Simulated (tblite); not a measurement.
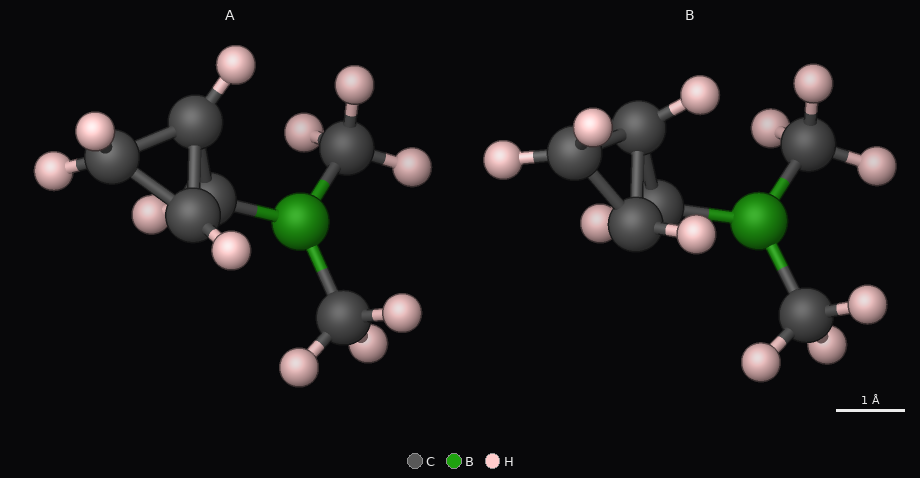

Two geometries of C6H11B, drawn at one scale. One is the start of a relaxation, the other its converged end. A ball-and-stick model, seen from a free direction.

Theory: GFN2-xTB geometry optimisation, gas phase (tblite 0.8.0). 

### Which one is relaxed?

Structure A is the relaxed one. The largest move after the best rigid fit is that of an H atom, 0.59 Å. Largest moves by element: H 0.59 Å, C 0.40 Å, B 0.03 Å. Some distances before and after: C–C 1.539 → 1.484 Å, C–H 1.116 → 1.069 Å, C–H 1.124 → 1.086 Å, B–C 1.606 → 1.574 Å. Bond angles that change, for instance: C–C–H 107.5° → 133.7°, C–C–H 108.4° → 133.7°, C–C–H 112.2° → 131.1°. After 55 geometry steps the energy has fallen by 1.253 eV.

Timing: the GFN2-xTB geometry optimisation behind this (18 atoms in its input) took 0.27 s of wall time on one thread of Arm Neoverse V2, with a peak memory of 0.18 GiB. The host was shared, so the time is rough.
